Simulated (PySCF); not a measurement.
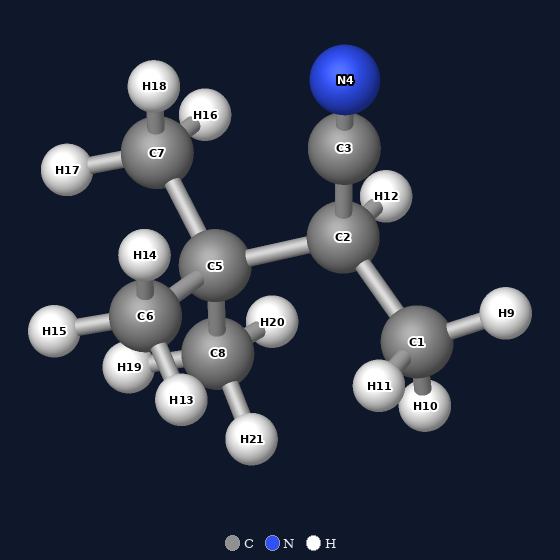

Structure of C₇H₁₃N (2,3,3-trimethylbutanenitrile), SMILES C[C@H](C#N)C(C)(C)C.

GIAO shifts, PBE0/pcSseg-1 (IEF-PCM chloroform), PySCF 2.14.0, at a PBE0-D3(BJ)/def2-SVP geometry (no frequency check), against TMS for ¹H, TMS for ¹³C and NH₃ for ¹⁵N computed at the same level (¹⁵N: a single molecule, while the usual scales start at liquid NH₃ or nitromethane; multiply bonded nitrogen can come out tens of ppm too deshielded). fully decoupled, line heights follow the number of nuclei, widths are arbitrary (no quadrupolar broadening); values of one conformer, averaged over nuclei that symmetry, rotation about single bonds or inversion at nitrogen exchange, these motions taken as fast.

> How many ¹H lines appear, and where?

3 signals.


```csv
δ (ppm),nuclei,atoms
2.21,1,H12
1.29,3,"H9, H10, H11"
1.05,9,"H13, H14, H15, H16, H17, H18, H19, H20, H21"
```

> Which ¹³C signals does it give?

5 signals.


```csv
δ (ppm),nuclei,atoms
132.8,1,C3
38.9,1,C2
34.5,1,C5
28.6,3,"C6, C7, C8"
14.8,1,C1
```

> How many ¹⁵N lines appear, and where?

1 signal.


```tsv
δ (ppm)	nuclei	atoms
291.3	1	N4
```

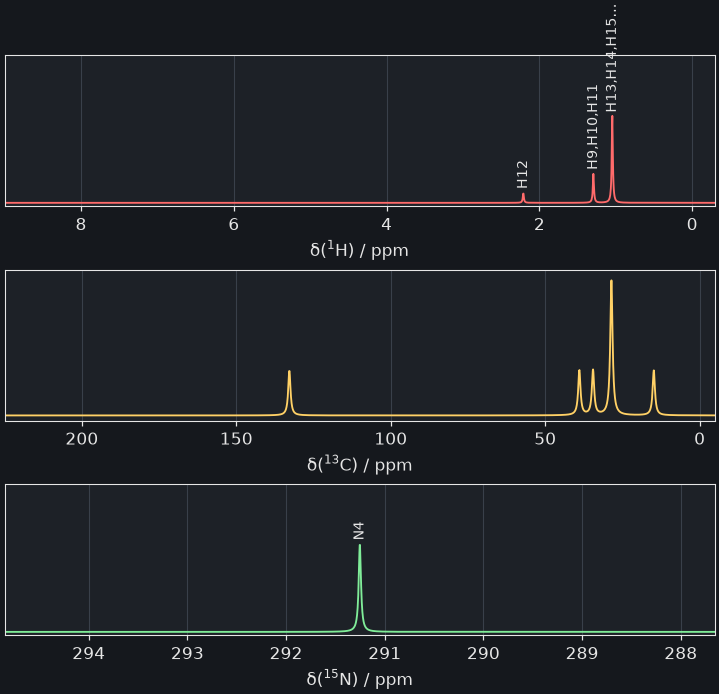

Timing: the PBE0/pcSseg-1 NMR shielding run behind this (21 atoms in its input) took 68 s of wall time on one thread (processor not recorded).
